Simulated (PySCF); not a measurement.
# IrCl4+: ligand-field states

Aim: compute the ligand-field states of IrCl4+.

Programs: PySCF 2.14.0, with routines of our own; each step states its level. All values are computed. Atoms count from 0.

### Step 1. The starting structure

5 atoms, charge 1, states of the metal's open shell are computed; geometry from: model geometry, bond lengths from ionic radii.

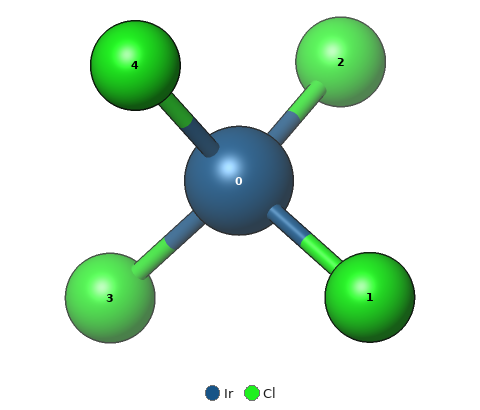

The starting geometry (iridium blue, chlorine green); sticks join atoms by distance alone.

### Step 2. Ligand-field states: state-averaged CASSCF

Job settings and geometry (Å):

```
{"job": {"kind": "lf", "basis": {"metal": "x2c-TZVPall", "ligand": "x2c-SVPall"}, "nevpt": true}, "charge": 1, "metal": "Ir", "open_shell": "d4"}
Ir     0.000000     0.000000     0.000000
Cl     1.247076     1.247076     1.247077
Cl    -1.247076    -1.247076     1.247077
Cl    -1.247076     1.247076    -1.247077
Cl     1.247076    -1.247076    -1.247077
```

Level: state-averaged CASSCF of the metal d shell, SC-NEVPT2 on the averaged canonical orbitals, state-interaction spin-orbit coupling.

Launch:

```bash
$ OMP_NUM_THREADS=1 python lf_run.py task.json out
```

The driver reads the jobs from task.json and runs them one after another.

What it wrote:

```text
basis functions 153, electrons 144, active (4e, 5o)
stage 1: DIIS on the effective Fock matrix, level shift 0.30
cycle   1  E = -19668.8490915020  dE = -1.967e+04  max|g| = 8.318e-01
cycle   2  E = -19667.4719673351  dE =  1.377e+00  max|g| = 3.064e-01
cycle   3  E = -19667.8719710546  dE = -4.000e-01  max|g| = 7.063e-01
cycle   4  E = -19669.0262829860  dE = -1.154e+00  max|g| = 2.495e-01
cycle   5  E = -19669.0594488465  dE = -3.317e-02  max|g| = 2.087e-01
cycle   6  E = -19669.0736014745  dE = -1.415e-02  max|g| = 1.788e-01
cycle   7  E = -19669.0993663935  dE = -2.576e-02  max|g| = 9.053e-02
cycle   8  E = -19669.1051333050  dE = -5.767e-03  max|g| = 1.014e-01
cycle   9  E = -19669.1025899613  dE =  2.543e-03  max|g| = 1.093e-01
cycle  10  E = -19669.1063065324  dE = -3.717e-03  max|g| = 1.005e-01
cycle  11  E = -19669.1139823844  dE = -7.676e-03  max|g| = 6.005e-02
cycle  12  E = -19669.1159778449  dE = -1.995e-03  max|g| = 4.184e-02
cycle  13  E = -19669.1167270656  dE = -7.492e-04  max|g| = 3.192e-02
cycle  14  E = -19669.1172379598  dE = -5.109e-04  max|g| = 2.263e-02
cycle  15  E = -19669.1175697951  dE = -3.318e-04  max|g| = 1.317e-02
stage 2: quasi-Newton rotations from the point of smallest gradient
cycle  18  E = -19669.1177161482  dE = -1.464e-04  max|g| = 2.494e-03
cycle  19  E = -19669.1177303496  dE = -1.420e-05  max|g| = 9.620e-04
cycle  20  E = -19669.1177339749  dE = -3.625e-06  max|g| = 5.781e-04
cycle  21  E = -19669.1177342041  dE = -2.293e-07  max|g| = 9.867e-05
cycle  22  E = -19669.1177342512  dE = -4.706e-08  max|g| = 5.550e-05
cycle  23  E = -19669.1177342541  dE = -2.863e-09  max|g| = 8.739e-06
converged average energy = -19669.1177342541

 mult deg   label        CASSCF/cm-1   NEVPT2/cm-1
   1   1   1A1                 0.0           0.0
   3   3   3T1              9575.0        8515.0
   3   3   3T2             10695.9        9714.9
   1   3   1T1             13108.2       11252.5
   5   3   5T2             13310.4       12736.0
   1   3   1T2             18797.8       14492.3
   3   2   3E              22436.5       18812.1
   3   3   3T2             23030.4       19591.0
   3   3   3T1             22571.6       19916.8
   3   3   3T1             25991.2       21059.1
   3   3   3T2             27303.2       21547.8
   1   2   1E              26055.3       22540.0
   1   1   1A1             26643.8       22610.1
   1   3   1T2             27367.2       22895.4
   1   1   1A2             28211.1       23321.6
   3   1   3A2             29952.0       24912.4
   5   2   5E              28201.5       25295.5
   1   3   1T1             30816.7       25399.1
   1   3   1T2             33792.5       25990.3
   3   3   3T1             32054.1       26039.5
   1   2   1E              33469.7       27388.8
   1   3   1T2             36876.2       29716.0
   3   3   3T1             37354.6       30340.4
   1   2   1E              37748.5       30727.5
   3   5   3H              38022.7       31147.3
   3   1   3A1             40477.7       32472.4
   1   3   1T2             43121.3       33297.4
   3   2   3E              44004.3       33386.4
   1   1   1A1             43125.7       34191.4
   3   1   3A2             46809.0       34286.5
   1   3   1T1             45556.7       34759.9
   1   1   1A2             44291.1       34799.6
   3   3   3T2             47461.0       35200.1
   3   3   3T1             48208.7       36179.5
   1   2   1E              52276.0       37620.7
   1   1   1A1             49990.9       37639.0
   1   1   1G              52001.6       38530.2
   1   5   1G              51997.8       39381.8
   3   3   3T1             56870.1       43619.5
   1   2   1E              60787.3       45486.1
   1   3   1T2             68839.6       45645.5
   1   1   1A1             77877.7       49087.9

spin-orbit levels / cm-1
      0.00  x1  1A1 0.63 3T1 0.32
   9291.34  x3  3T1 0.68 5T2 0.27 3T1 0.03
   9740.55  x1  1A1 0.31 5T2 0.27 3T1 0.26
  10657.72  x2  3T1 0.58 3T2 0.18 5T2 0.17
  10657.73  x1  3T1 0.58 3T2 0.18 5T2 0.17
  10975.60  x1  3T1 0.77 3T2 0.07 5T2 0.06
  10975.61  x1  3T1 0.77 3T2 0.07 5T2 0.06
  11364.84  x1  3T2 0.90 3T2 0.04
  11490.98  x3  3T2 0.63 5T2 0.15 3T1 0.13
  11608.63  x1  3T2 0.57 1T1 0.20 5T2 0.12
  11609.08  x2  3T2 0.57 1T1 0.20 5T2 0.12
  12148.75  x1  3T2 0.65 5T2 0.25
  12148.77  x1  3T2 0.65 5T2 0.25
  13669.08  x1  1T1 0.58 3T2 0.12 3T1 0.12
  13669.77  x2  1T1 0.58 3T2 0.12 3T1 0.12
  15961.07  x1  1T2 0.65 3T2 0.11 3E 0.08
  15961.09  x2  1T2 0.65 3T2 0.11 3E 0.08
  17110.71  x2  5T2 0.79 3T1 0.15
  17110.73  x1  5T2 0.79 3T1 0.15
  17260.53  x1  5T2 0.78 3T1 0.12 3T2 0.06
  17260.56  x2  5T2 0.78 3T1 0.12 3T2 0.06
  17771.06  x3  5T2 0.76 3T2 0.09 1T2 0.05
  18001.45  x1  5T2 0.60 3T1 0.24 1A1 0.04
  18061.97  x1  5T2 0.62 3T1 0.16 3T2 0.12
  18062.00  x2  5T2 0.62 3T1 0.16 3T2 0.12
  18159.88  x1  5T2 0.61 3T2 0.18 3T1 0.10
  18159.90  x1  5T2 0.61 3T2 0.18 3T1 0.10
  22630.92  x1  3E 0.68 1T2 0.05 3T1 0.05
  22630.94  x2  3E 0.68 1T2 0.05 3T1 0.05
  22657.71  x1  3E 0.78 3T1 0.05 3T2 0.04
```

Wall time 28 s (1 thread of Arm Neoverse V1, shared host); peak memory 0.42 GiB.

Warnings kept with the result: an active orbital is not mainly the metal shell.

An active orbital is only 50 % metal, under the run's own bar for a metal shell, so levels, ζ, ground spin and magnetism of this run may not be those of the metal's shell and are not read here.

### Step 3. Ligand-field states: state-averaged CASSCF (angle to the S4 axis at 45°)

Job settings and geometry (Å):

```
{"job": {"kind": "lf", "basis": {"metal": "x2c-TZVPall", "ligand": "x2c-SVPall"}, "nevpt": true, "reuse": true}, "charge": 1, "metal": "Ir", "open_shell": "d4"}
Ir     0.000000     0.000000     0.000000
Cl     1.080000     1.080000     1.527351
Cl    -1.080000    -1.080000     1.527351
Cl    -1.080000     1.080000    -1.527351
Cl     1.080000    -1.080000    -1.527351
```

Method: state-averaged CASSCF of the metal d shell, SC-NEVPT2 on the averaged canonical orbitals, state-interaction spin-orbit coupling.

What it wrote:

```text
basis functions 153, electrons 144, active (4e, 5o)
start from the orbitals of the previous structure
stage 1: DIIS on the effective Fock matrix, level shift 0.30
cycle   1  E = -19665.4082404340  dE = -1.967e+04  max|g| = 9.839e+01
cycle   2  E = -19667.9749314428  dE = -2.567e+00  max|g| = 7.561e-01
cycle   3  E = -19668.5373099541  dE = -5.624e-01  max|g| = 5.043e-01
cycle   4  E = -19668.7486944023  dE = -2.114e-01  max|g| = 1.951e-01
cycle   5  E = -19668.7693620091  dE = -2.067e-02  max|g| = 1.604e-01
cycle   6  E = -19668.8273741805  dE = -5.801e-02  max|g| = 1.697e-01
cycle   7  E = -19668.8176983846  dE =  9.676e-03  max|g| = 2.282e-01
cycle   8  E = -19668.9674609750  dE = -1.498e-01  max|g| = 3.129e-01
cycle   9  E = -19669.0460581753  dE = -7.860e-02  max|g| = 2.261e-01
cycle  10  E = -19669.0743522283  dE = -2.829e-02  max|g| = 1.279e-01
cycle  11  E = -19669.0786580361  dE = -4.306e-03  max|g| = 1.147e-01
cycle  12  E = -19669.0870172160  dE = -8.359e-03  max|g| = 5.262e-02
cycle  13  E = -19669.0888289364  dE = -1.812e-03  max|g| = 3.187e-02
cycle  14  E = -19669.0892039458  dE = -3.750e-04  max|g| = 2.960e-02
cycle  15  E = -19669.0893868138  dE = -1.829e-04  max|g| = 2.679e-02
stage 2: quasi-Newton rotations from the point of smallest gradient
cycle  18  E = -19669.0896386147  dE = -2.518e-04  max|g| = 1.355e-02
cycle  19  E = -19669.0898340867  dE = -1.955e-04  max|g| = 3.143e-03
cycle  20  E = -19669.0898629180  dE = -2.883e-05  max|g| = 1.158e-03
cycle  21  E = -19669.0898654218  dE = -2.504e-06  max|g| = 4.898e-04
cycle  22  E = -19669.0898661565  dE = -7.347e-07  max|g| = 1.756e-04
cycle  23  E = -19669.0898662204  dE = -6.388e-08  max|g| = 5.897e-05
cycle  24  E = -19669.0898662253  dE = -4.922e-09  max|g| = 1.175e-05
cycle  25  E = -19669.0898662257  dE = -4.147e-10  max|g| = 4.785e-06
converged average energy = -19669.0898662257

 mult deg   label        CASSCF/cm-1   NEVPT2/cm-1
   1   1   1A1                 0.0           0.0
   3   1   3A2              3182.4        1456.0
   3   1   3B2              2978.3        3722.0
   1   1   1A2              6572.1        4253.4
   3   1   3B1             10047.3        7804.9
   1   1   1B2             12236.4        9156.3
   1   1   1A1             13351.4        9585.0
   5   2   5E              10127.9       10692.3
   1   1   1B1             16954.2       13441.7
   3   2   3E              14935.1       13658.4
   3   2   3E              13538.5       13677.0
   1   2   1E              17259.3       16289.3
   3   2   3E              19808.5       17564.9
   3   2   3E              19963.3       18295.1
   1   2   1E              21806.4       18559.0
   3   2   3E              23140.4       18864.8
   1   1   1A1             24412.1       19766.9
   3   2   3E              23842.8       20228.5
   1   2   1E              25272.5       20733.0
   5   1   5B2             23130.9       22608.6
   1   2   1E              27040.2       23104.5
   3   2   3E              31079.9       23665.2
   3   2   3E              28283.1       24047.4
   1   2   1E              31147.3       24951.2
   1   2   1E              32763.6       27276.0
   5   1   5B1             30606.2       27625.0
   3   2   3E              35776.4       27636.0
   1   2   1E              38064.3       27719.2
   3   1   3A1             31760.7       28289.9
   5   1   5A1             29300.6       28802.4
   3   1   3B2             32560.7       29063.3
   3   1   3A2             33829.3       29910.4
   3   1   3A2             31265.1       29922.1
   1   2   1E              42215.8       30423.5
   3   1   3B1             35504.8       31658.3
   3   1   3B2             36570.2       31662.7
   1   1   1B1             34584.2       32556.8
   1   1   1A1             36680.0       32781.9
   1   1   1B2             36170.8       32814.8
   3   1   3A2             38202.4       32930.0
   3   1   3B2             39372.5       33646.3
   3   1   3A2             41085.3       33882.4
   3   1   3B1             40107.4       33957.4
   1   1   1B1             39881.7       34443.9
   1   1   1A2             39255.3       34547.9
   3   1   3A1             39421.5       34934.5
   1   1   1B2             42588.3       34985.9
   3   1   3A1             42189.2       35327.8
   1   1   1B2             40000.6       35568.6
   1   1   1A1             40911.4       35829.5
   3   1   3A1             45210.6       35928.4
   3   1   3B1             46258.1       36439.4
   1   1   1B1             42809.9       36802.7
   3   1   3B2             49239.7       37146.6
   1   1   1B1             46263.6       37446.7
   3   1   3B1             49418.4       37545.5
   1   1   1A2             49110.0       37811.8
   1   1   1B2             48007.2       37821.5
   3   1   3A2             49373.1       38549.8
   1   1   1A1             46616.5       39161.0

spin-orbit levels / cm-1
      0.00  x1  1A1 0.44 3A2 0.40 3E 0.07
   4962.84  x2  3A2 0.86 5E 0.11
   6558.50  x2  3B2 0.74 3B1 0.17 5E 0.04
   6822.88  x1  1A1 0.44 3A2 0.33 1A1 0.10
   7137.42  x1  3B2 0.86 1B1 0.05 5E 0.03
   7896.27  x1  1A2 0.89 3E 0.07
   9867.85  x1  3B1 0.54 1B2 0.37 3E 0.06
  12912.88  x1  5E 0.61 3E 0.28 3E 0.05
  13138.98  x2  5E 0.66 3E 0.19
  13272.92  x1  5E 0.51 3E 0.23 3A2 0.05
  13483.01  x2  3B1 0.74 3B2 0.17
  13973.32  x1  5E 0.72 3E 0.16 3E 0.04
  14035.72  x1  5E 0.70 3E 0.18 3E 0.03
  14812.26  x1  1A1 0.72 3A2 0.15 3E 0.04
  15212.89  x1  1B2 0.44 3B1 0.37 3E 0.09
  15719.43  x2  5E 0.87 3A2 0.09
  16319.99  x1  3E 0.76 3E 0.07 3E 0.06
  16345.31  x2  5E 0.93
  16377.90  x1  3E 0.67 1B2 0.08 3E 0.06
  16824.00  x2  3E 0.60 1E 0.16 3E 0.05
  17415.34  x1  3E 0.46 3E 0.18 5E 0.10
  17475.09  x1  3E 0.49 3E 0.12 5B2 0.09
  18088.36  x1  1B1 0.83 3B2 0.06 3E 0.04
  18280.38  x2  1E 0.32 3E 0.19 3E 0.14
  18815.00  x1  3E 0.37 3E 0.29 5E 0.24
  18937.93  x1  3E 0.30 3E 0.27 5E 0.25
  19523.72  x1  3E 0.54 5E 0.19 3E 0.11
  19637.27  x1  3E 0.50 5E 0.18 3E 0.11
  19757.68  x2  3E 0.49 5E 0.18 3E 0.10
  20905.39  x2  1E 0.37 3E 0.28 3E 0.07
```

It took 21 s on 1 thread of Arm Neoverse V1, shared host; peak memory 0.43 GiB.

Warnings kept with the result: an active orbital is not mainly the metal shell.

An active orbital is only 48 % metal, under the run's own bar for a metal shell, so levels, ζ, ground spin and magnetism of this run may not be those of the metal's shell and are not read here.

### Step 4. Ligand-field states: state-averaged CASSCF (angle to the S4 axis at 50°)

Job settings and geometry (Å):

```
{"job": {"kind": "lf", "basis": {"metal": "x2c-TZVPall", "ligand": "x2c-SVPall"}, "nevpt": true, "reuse": true}, "charge": 1, "metal": "Ir", "open_shell": "d4"}
Ir     0.000000     0.000000     0.000000
Cl     1.170018     1.170018     1.388421
Cl    -1.170018    -1.170018     1.388421
Cl    -1.170018     1.170018    -1.388421
Cl     1.170018    -1.170018    -1.388421
```

Method: state-averaged CASSCF of the metal d shell, SC-NEVPT2 on the averaged canonical orbitals, state-interaction spin-orbit coupling.

What it wrote:

```text
basis functions 153, electrons 144, active (4e, 5o)
start from the orbitals of the previous structure
stage 1: DIIS on the effective Fock matrix, level shift 0.30
cycle   1  E = -19667.8823069180  dE = -1.967e+04  max|g| = 4.087e+01
cycle   2  E = -19668.2215951312  dE = -3.393e-01  max|g| = 5.180e-01
cycle   3  E = -19668.5912719720  dE = -3.697e-01  max|g| = 4.655e-01
cycle   4  E = -19669.0664738554  dE = -4.752e-01  max|g| = 1.985e-01
cycle   5  E = -19669.1012774187  dE = -3.480e-02  max|g| = 9.682e-02
cycle   6  E = -19669.1093153552  dE = -8.038e-03  max|g| = 3.869e-02
cycle   7  E = -19669.1111642895  dE = -1.849e-03  max|g| = 1.616e-02
cycle   8  E = -19669.1116253276  dE = -4.610e-04  max|g| = 1.238e-02
cycle   9  E = -19669.1118644955  dE = -2.392e-04  max|g| = 3.376e-03
cycle  10  E = -19669.1118963046  dE = -3.181e-05  max|g| = 4.500e-03
cycle  11  E = -19669.1119121141  dE = -1.581e-05  max|g| = 3.574e-03
cycle  12  E = -19669.1119229208  dE = -1.081e-05  max|g| = 1.790e-03
cycle  13  E = -19669.1119260740  dE = -3.153e-06  max|g| = 8.185e-04
cycle  14  E = -19669.1119269250  dE = -8.510e-07  max|g| = 4.367e-04
cycle  15  E = -19669.1119272096  dE = -2.845e-07  max|g| = 2.197e-04
cycle  16  E = -19669.1119273190  dE = -1.094e-07  max|g| = 1.090e-04
cycle  17  E = -19669.1119273622  dE = -4.312e-08  max|g| = 7.682e-05
cycle  18  E = -19669.1119273797  dE = -1.752e-08  max|g| = 5.776e-05
cycle  19  E = -19669.1119273874  dE = -7.691e-09  max|g| = 4.150e-05
cycle  20  E = -19669.1119273911  dE = -3.703e-09  max|g| = 2.994e-05
cycle  21  E = -19669.1119273930  dE = -1.921e-09  max|g| = 1.902e-05
cycle  22  E = -19669.1119273938  dE = -8.513e-10  max|g| = 1.369e-05
cycle  23  E = -19669.1119273942  dE = -3.456e-10  max|g| = 1.097e-05
cycle  24  E = -19669.1119273944  dE = -2.074e-10  max|g| = 8.119e-06
converged average energy = -19669.1119273944

 mult deg   label        CASSCF/cm-1   NEVPT2/cm-1
   1   1   1A1                 0.0           0.0
   3   1   3A2              6297.2        5155.5
   3   1   3B2              6580.3        6234.3
   1   1   1A2              9743.3        7900.5
   3   2   3E              11347.5       10571.9
   1   1   1B2             15372.9       11229.2
   5   2   5E              11389.4       11250.1
   3   2   3E              12851.7       11699.5
   1   2   1E              14965.5       13288.4
   3   1   3B1             16536.6       13468.9
   1   2   1E              20455.5       16473.1
   1   1   1A1             19914.8       16562.0
   5   1   5B2             17940.1       17105.6
   3   2   3E              21177.2       18229.2
   3   2   3E              20975.7       18577.0
   1   1   1B1             22859.3       18613.8
   3   2   3E              24488.9       19804.9
   3   2   3E              25343.9       20137.7
   1   2   1E              25885.4       21448.5
   3   1   3A1             26838.6       23023.9
   3   1   3B2             27429.6       23749.3
   1   2   1E              28831.1       23907.5
   3   1   3A2             26447.2       24022.6
   1   1   1A1             29221.5       24275.8
   3   2   3E              30067.3       24700.6
   3   1   3A2             29480.0       24829.5
   1   2   1E              32597.7       24858.1
   5   1   5A1             28040.0       25911.4
   3   1   3B2             31752.1       25989.1
   5   1   5B1             29167.2       26082.6
   1   1   1B1             30092.5       26637.0
   3   2   3E              33978.3       26741.5
   1   1   1A1             32691.3       26936.9
   1   1   1B2             31338.8       27142.2
   3   1   3B1             31952.5       27277.8
   1   2   1E              34760.4       28396.8
   1   1   1A2             34852.9       29511.7
   1   1   1B2             36528.7       29940.5
   1   1   1B1             35815.9       29977.7
   3   2   3E              38393.4       30170.8
   3   1   3A2             35833.3       30204.0
   1   2   1E              40671.5       30497.8
   3   1   3A2             38614.8       30920.5
   3   1   3B2             38006.7       31344.7
   1   1   1A1             37263.1       31430.9
   3   1   3A1             38119.6       32196.7
   3   1   3B1             38704.3       32294.9
   1   1   1B2             39889.7       32518.3
   1   2   1E              44578.3       32847.6
   3   1   3A1             40878.0       33152.5
   1   1   1B1             40367.4       33677.3
   3   1   3A1             44075.0       33935.9
   3   1   3B1             44679.0       34170.7
   1   1   1B2             44554.4       34368.0
   3   1   3B1             47525.7       35144.6
   1   1   1B1             44782.5       35502.7
   1   1   1A2             46940.9       35731.7
   3   1   3B2             47982.2       35772.0
   1   1   1A1             44661.0       36275.1
   3   1   3A2             48039.7       36603.0

spin-orbit levels / cm-1
      0.00  x1  1A1 0.59 3A2 0.20 3E 0.14
   7207.41  x2  3A2 0.76 5E 0.19
   8175.69  x1  3A2 0.47 1A1 0.25 5E 0.13
   8411.79  x2  3B2 0.79 3B1 0.08 5E 0.07
   8704.42  x1  3B2 0.84 5E 0.05
  10149.29  x1  1A2 0.79 3E 0.07 3E 0.06
  10885.17  x1  3E 0.57 5E 0.29 5B2 0.06
  11452.15  x1  3E 0.46 5E 0.39 3A2 0.03
  11452.17  x1  3E 0.46 5E 0.39 3A2 0.03
  11533.60  x1  3E 0.44 5E 0.18 3A2 0.12
  12114.05  x1  1B2 0.34 3E 0.22 5E 0.19
  12361.80  x1  3E 0.48 5E 0.42
  12436.50  x1  5E 0.25 3E 0.23 1B2 0.17
  13528.01  x1  3E 0.61 1B2 0.09 3E 0.09
  13556.64  x1  3E 0.79 3E 0.08
  13760.59  x2  3E 0.61 1E 0.14 3E 0.07
  14434.07  x1  3E 0.62 5B2 0.14 5E 0.08
  14526.00  x1  3E 0.56 5B2 0.13 5E 0.13
  15341.74  x1  1E 0.53 3E 0.10 5E 0.09
  15341.76  x1  1E 0.53 3E 0.10 5E 0.09
  15706.50  x2  5E 0.79 3A2 0.15
  16051.42  x2  5E 0.85 3B2 0.07
  16787.87  x1  5E 0.53 3E 0.25 3E 0.15
  17173.11  x1  5E 0.45 3E 0.28 1B2 0.08
  17226.12  x1  5E 0.50 3E 0.16 3E 0.13
  17258.29  x2  3B1 0.37 5E 0.31 3E 0.18
  17580.69  x1  5E 0.45 3E 0.29 3E 0.07
  17923.40  x1  3B1 0.33 1E 0.23 5E 0.10
  17923.42  x1  3B1 0.33 1E 0.23 5E 0.10
  18373.81  x1  1E 0.42 3B1 0.14 3E 0.10
```

Run time: 20 s. Hardware: 1 thread of Arm Neoverse V1, shared host; peak memory 0.44 GiB.

Warnings kept with the result: an active orbital is not mainly the metal shell.

An active orbital is only 49 % metal, under the run's own bar for a metal shell, so levels, ζ, ground spin and magnetism of this run may not be those of the metal's shell and are not read here.

[end of part 1 of 3]
